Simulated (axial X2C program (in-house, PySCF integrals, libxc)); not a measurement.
**Run report: ReO⁻, relativistic diatomic calculation**

ReO⁻, single determinant with Ω = 2. Computed at this level: BP86, two-component X2C with atomic mean-field Coulomb and Gaunt terms, Re dyall-acv3z, O dyall-av3z (cores contracted) (axial X2C program (in-house, PySCF integrals, libxc)).

### The input
```
{"zs": [75, 8], "q": -1, "bas": ["dyall-acv3z", "dyall-av3z"], "levels": ["PBE0", "HF", "BP86"], "cc": true, "r0": 1.76, "thr": -2.0, "nmax": 90, "npts": 10, "nst": 2, "ntry": 6}
```

The line is the task of a batch: nuclear charges, charge, bases, the levels to run, a first guess of the distance and further settings. This report covers BP86 with spin-orbit coupling. The log is that of the reference distance 1.722 Å.

Launched within a batch (the task file carries these settings):
```bash
python <driver script> task.json out
```

### The program's output
```
two-component X2C + atomic mean field  BP86
basis functions 248  fitting functions 1216  grid points 5075
iter        total energy     max residual
   1     -16770.597724502     3.00e-01
   2     -16770.599570374     2.62e-02
   3     -16770.604484226     7.23e-02
   4     -16770.606042735     4.59e-02
   5     -16770.606232038     3.74e-02
   6     -16770.606922113     1.06e-02
   7     -16770.607113240     1.47e-02
   8     -16770.607376639     1.08e-02
   9     -16770.607654901     3.95e-03
  10     -16770.607671067     7.46e-04
  11     -16770.607685239     9.03e-04
  12     -16770.607692561     1.76e-04
  13     -16770.607694839     1.30e-04
  14     -16770.607695612     4.43e-05
  15     -16770.607695819     2.91e-05
  16     -16770.607695849     7.40e-06
  17     -16770.607695852     4.20e-06
converged
one-electron -23370.72110906  Coulomb 6777.92022774  exact exchange 0.00000000  xc functional -347.49399708  nuclear repulsion 184.38230346  atomic mean-field constant -14.69512090
```

### The points of the curve

```csv
R (Å),E (hartree),"dipole (D; origin at the first atom, positive when the second is positive)",highest filled (eV),lowest empty (eV)
1.619,−16770.599244,−0.68,1.29,1.65
1.670,−16770.605954,−1.15,1.21,1.69
1.722,−16770.607696,−1.62,1.15,1.65
1.782,−16770.605247,−2.17,1.05,1.58
1.843,−16770.599181,−2.69,0.93,1.53
```

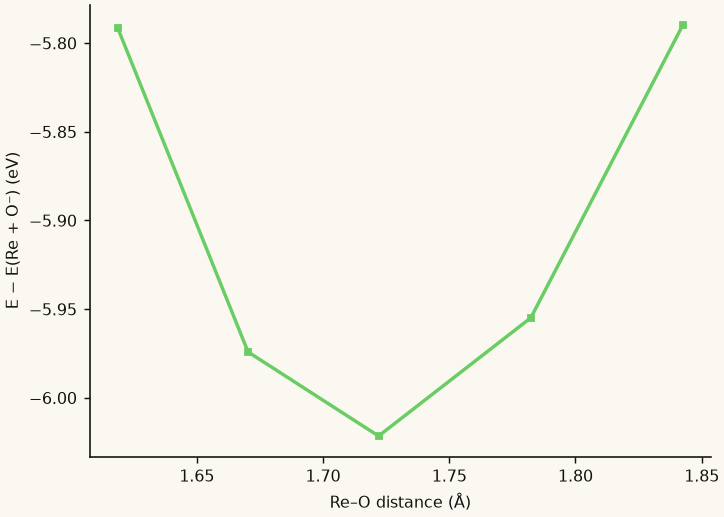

Figure 1. Energy at 5 bond lengths, for one set of occupations held fixed; the line joins the points. A polynomial of degree 3 through 5 points gives rₑ = 1.719 Å, ωₑ = 837.7 cm⁻¹ and Bₑ = 0.3873 cm⁻¹. The minimum lies 6.02 eV below Re + O⁻, each computed as one determinant at the same level.

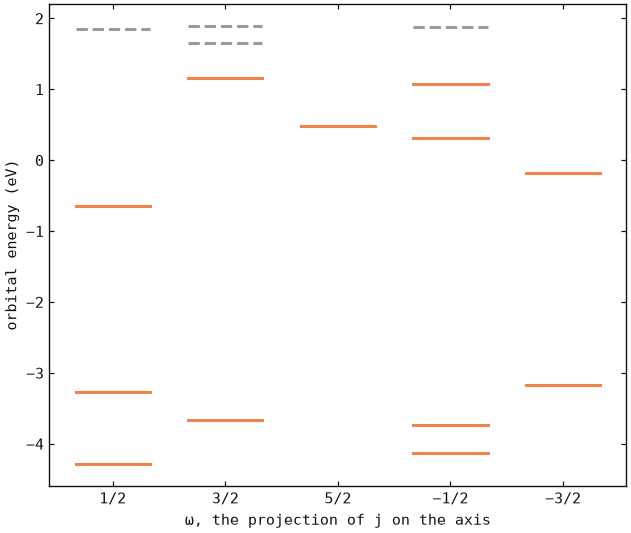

Figure 2. Orbital energies near the frontier at 1.72 Å, filled (solid) and empty (dashed). The highest filled spinor (3/2; 78 % Re d, 10 % O p) lies at 1.15 eV, the lowest empty one (3/2; 66 % Re d, 22 % Re p) at 1.65 eV. A filled level above zero is held only by the finite basis .

### Summary

| quantity | value |
| --- | --- |
| outcome | converged; a filled level lies above zero |
| bond length rₑ | 1.719 Å |
| ωₑ | 837.7 cm⁻¹ |
| energy at the minimum | −16770.60773 hartree |
| depth below the fragments | 6.02 eV |
| hardware | 1 thread of AMD EPYC (Zen 5), 24 GiB of memory available, shared host |
| wall time | 5.4 s |
| peak memory | 1 GiB |

### Notes

The highest filled level (BP86, up to 1.29 eV) lies above zero. That is common for anions, where the functional's self-interaction leaves the outer electrons unbound; only the finite basis holds them, so such levels depend on it. To bear in mind: 5 of the 10 points asked for were kept.
